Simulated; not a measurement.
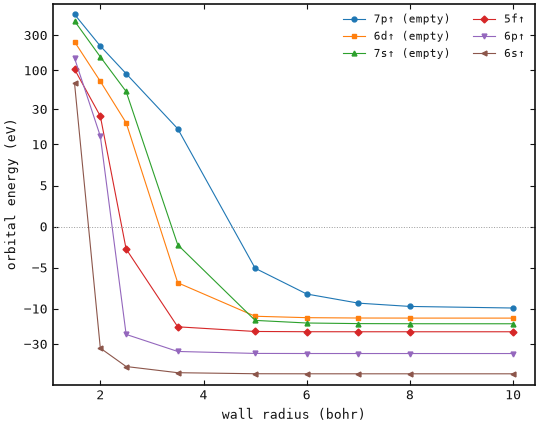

The Fm²⁺ ion; electrons: [Rn] 5f12 (high spin). It is put inside a hard spherical wall of varying radius. Computed with the in-house radial solver: scalar-relativistic Kohn-Sham, LDA (Slater exchange, VWN5 correlation), spin-polarised, spherical densities, point nucleus. The plot shows the outer orbital energies (spin up), on a scale that is linear within ±10 eV and logarithmic beyond.

### How do the levels move, and do any cross?

The levels rise as the wall closes in: 7p↑ goes from −9.91 eV at 10 bohr to 574.2 eV at 1.5 bohr and passes zero between 5 and 3.5 bohr. On compression 6d↑ drops below 7s↑ between 5 and 3.5 bohr and 5f↑ drops below 6p↑ between 2 and 1.5 bohr; in each crossing pair the level of higher l rises less. The fastest to rise is 7p↑ (by 584.1 eV), the slowest 5f↑ (by 124.6 eV): the wall presses hardest on the most extended orbitals.

Cost: 9 timed runs behind this took 0.34 to 0.42 s of wall time each (median 0.41 s), on one thread (processor not recorded).
